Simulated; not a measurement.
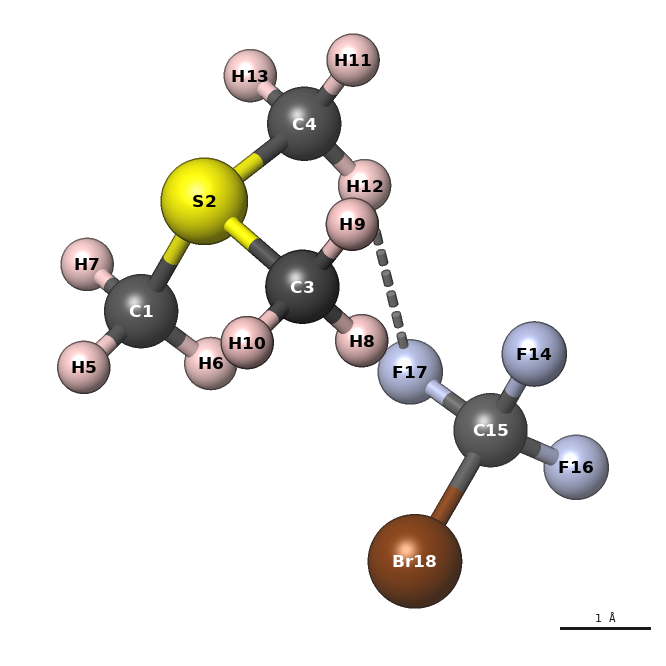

Two molecules or ions; the broken line marks their closest contact (measured against van der Waals radii). State: charge +1, singlet. The geometry was computed by an optimisation with PBE0-D4/def2-TZVP. No frequency run is at hand to confirm it as a minimum. Program: an electronic-structure code.

Question: Which two species are they?

Answer: C3H9S and CBrF3 (`C[S+](C)C.FC(F)(F)Br`).

Question: How long is the contact?

Answer: H12···F17 is 2.67 Å.

Give the counterpoise-corrected interaction energy (kcal/mol, monomers kept as in the pair) with CCSD(T)/CBS (MP2 limit from def2-TZVPPD and def2-QZVPPD plus CCSD(T) − MP2); PBE0-D4/def2-TZVPPD; RHF-CCSD(T) (frozen core)/def2-TZVPPD; ωB97M-V/def2-TZVPPD; B3LYP-D4/def2-TZVPPD; RHF-MP2 (frozen core)/def2-QZVPPD.

| level | interaction energy (kcal/mol) |
| --- | --- |
| CCSD(T)/CBS (MP2 limit from def2-TZVPPD and def2-QZVPPD plus CCSD(T) − MP2) | −4.3 |
| PBE0-D4/def2-TZVPPD | −4.4 |
| RHF-CCSD(T) (frozen core)/def2-TZVPPD | −4.0 |
| ωB97M-V/def2-TZVPPD | −4.4 |
| B3LYP-D4/def2-TZVPPD | −4.4 |
| RHF-MP2 (frozen core)/def2-QZVPPD | −4.2 |

Cost: 15 of the runs behind this (inputs of 5 to 18 atoms) needed 1.7 to 45 s of wall time each (median 3.3 s), on one NVIDIA H100 GPU, with 11 threads (processor not recorded). The program was a development build.
